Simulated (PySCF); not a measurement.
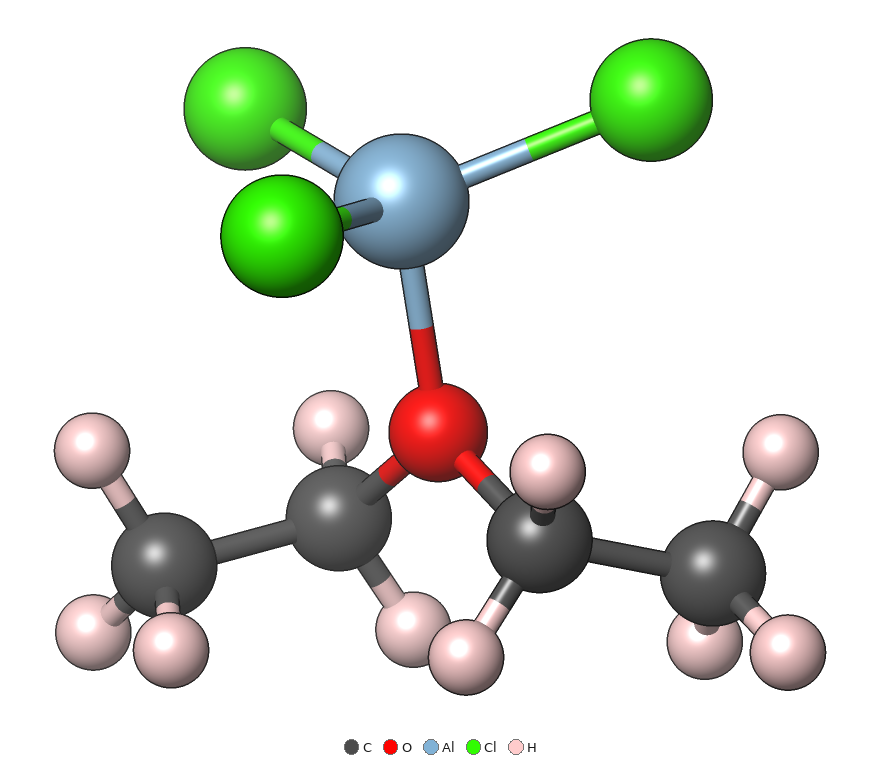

Ball-and-stick drawing of a structure. Every bond is drawn as one stick, whatever its order.

The geometry was computed by an optimisation with PBE0-D3(BJ)/def2-SVP. No frequency run is at hand to confirm it as a minimum.

What is the molecular formula?

C₄H₁₀AlCl₃O, 19 atoms: 4 carbon, 10 hydrogen, 1 aluminium, 3 chlorine and 1 oxygen.

Which point group does it belong to?

C1.

The parts below concern this one geometry. Atoms keep their numbers from picture to picture.

### NMR shielding

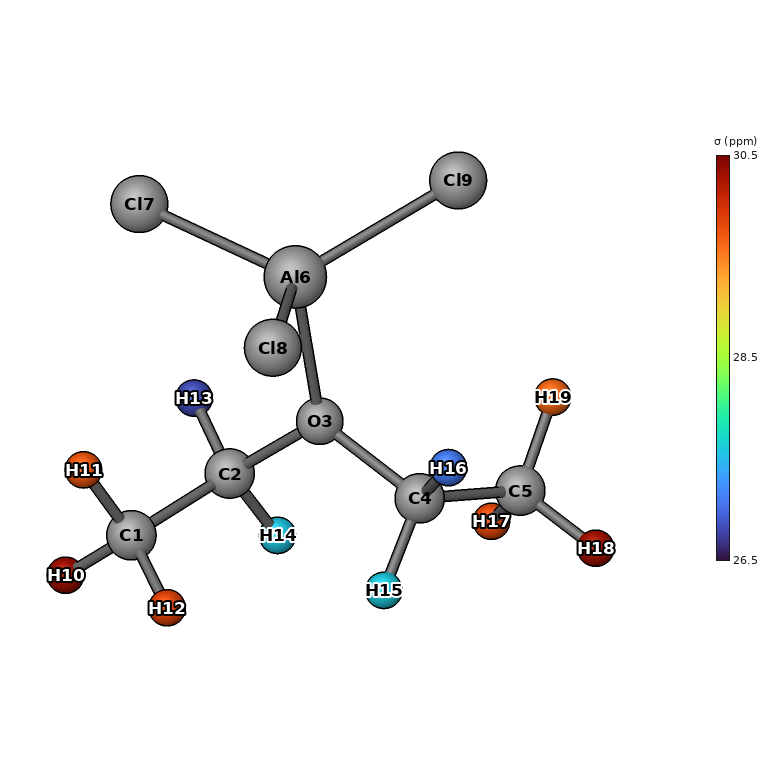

Atoms are coloured by their isotropic NMR shieldings (H only, the others grey). No frequency run is at hand to confirm it as a minimum. Properties computed with GIAO ωB97X-D/pcSseg-1 NMR shielding, non-relativistic, IEF-PCM chloroform (PySCF 2.14.0).

Give the isotropic NMR shieldings of the H atoms atom by atom.

```tsv
atom	σ (ppm)
H10	30.32
H11	29.71
H12	29.84
H13	26.83
H14	27.57
H15	27.60
H16	27.12
H17	29.78
H18	30.28
H19	29.62
```

### Dipole moment

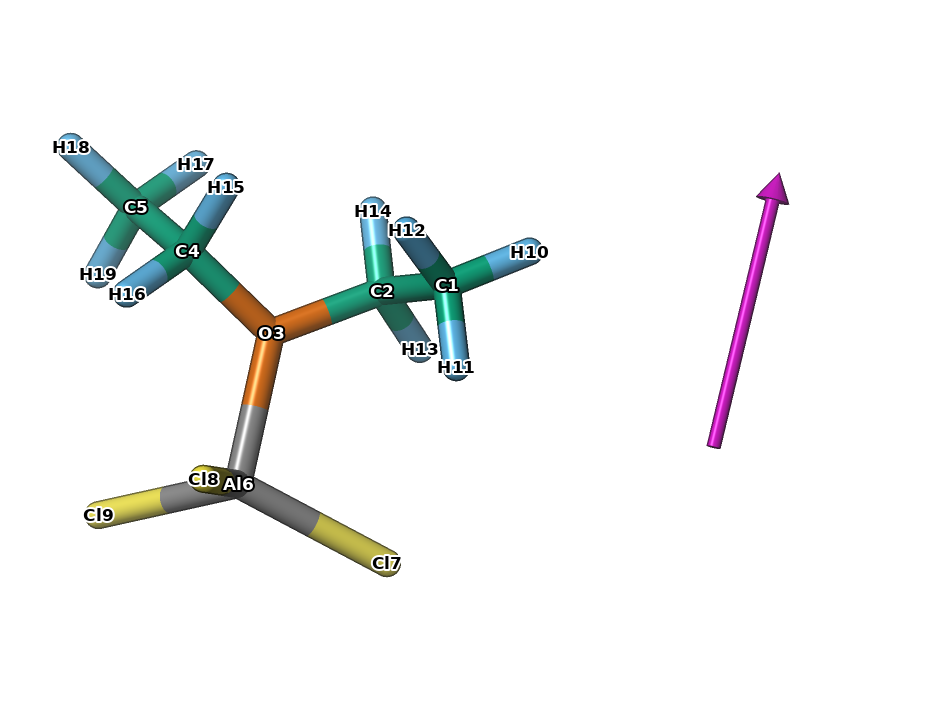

The arrow beside the molecule shows the direction of the dipole moment, from the negative to the positive end (its length means nothing). No frequency run is at hand to confirm it as a minimum. Level of theory: ωB97X-D/pcSseg-1 in chloroform (IEF-PCM) (PySCF 2.14.0).

Estimate the dipole moment.

8.36 D; it points from the side of Cl9 to the side of H17 (the outermost atoms at the two ends).

### Quadrupole coupling

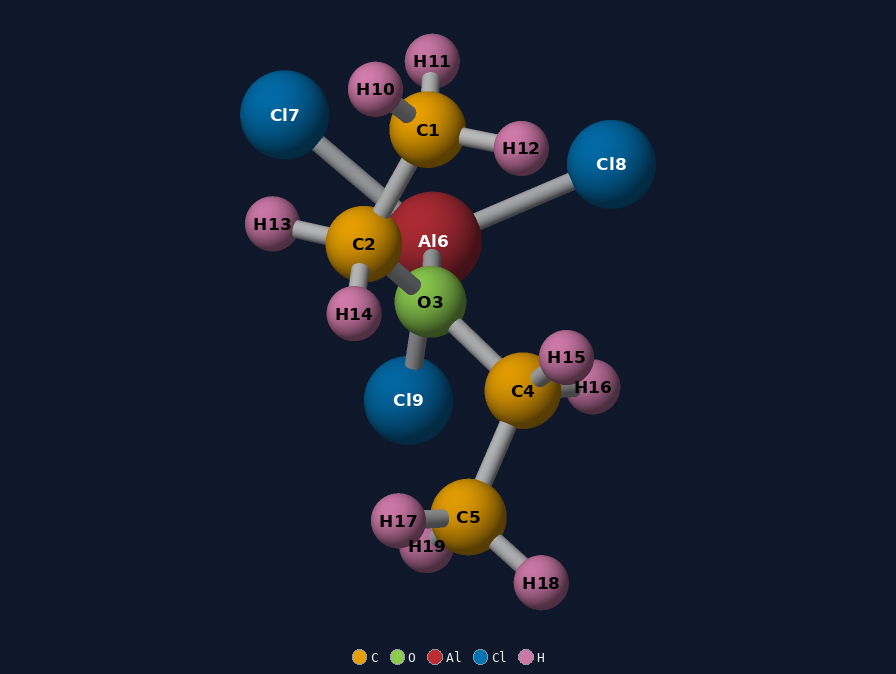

No frequency run is at hand to confirm it as a minimum. Electric field gradients from the ground-state density, PBE0/pcSseg-1 in chloroform (IEF-PCM) (PySCF 2.14.0), non-relativistic apart from any core potentials.

Give the largest field-gradient component, the quadrupole coupling constant and the asymmetry for 17O at O3 (Q = −25.6 mb), 27Al at Al6 (Q = 146.6 mb), 35Cl at Cl7 (Q = −81.7 mb), 35Cl at Cl8 (Q = −81.7 mb), 35Cl at Cl9 (Q = −81.7 mb), 2H at H10 (Q = 2.86 mb), 2H at H11 (Q = 2.86 mb).

```json
{"atom": "O3", "V_zz (a.u.)": "−2.017", "e²qQ/h (MHz)": "12.13", "η": "0.59"}
{"atom": "Al6", "V_zz (a.u.)": "0.316", "e²qQ/h (MHz)": "10.90", "η": "0.01"}
{"atom": "Cl7", "V_zz (a.u.)": "1.452", "e²qQ/h (MHz)": "−27.9", "η": "0.05"}
{"atom": "Cl8", "V_zz (a.u.)": "1.431", "e²qQ/h (MHz)": "−27.5", "η": "0.05"}
{"atom": "Cl9", "V_zz (a.u.)": "1.444", "e²qQ/h (MHz)": "−27.7", "η": "0.06"}
{"atom": "H10", "V_zz (a.u.)": "0.290", "e²qQ/h (MHz)": "0.195", "η": "0.04"}
{"atom": "H11", "V_zz (a.u.)": "0.287", "e²qQ/h (MHz)": "0.193", "η": "0.04"}
```

Wall-clock times with 19 atoms in the input: PBE0/pcSseg-1 NMR shielding, 2.5 min; wB97X-D/pcSseg-1 NMR shielding, 3.2 min; PBE0-D3(BJ)/def2-SVP geometry optimisation, 9.9 min. They ran on one thread (processor not recorded). This isn't a like-for-like benchmark.
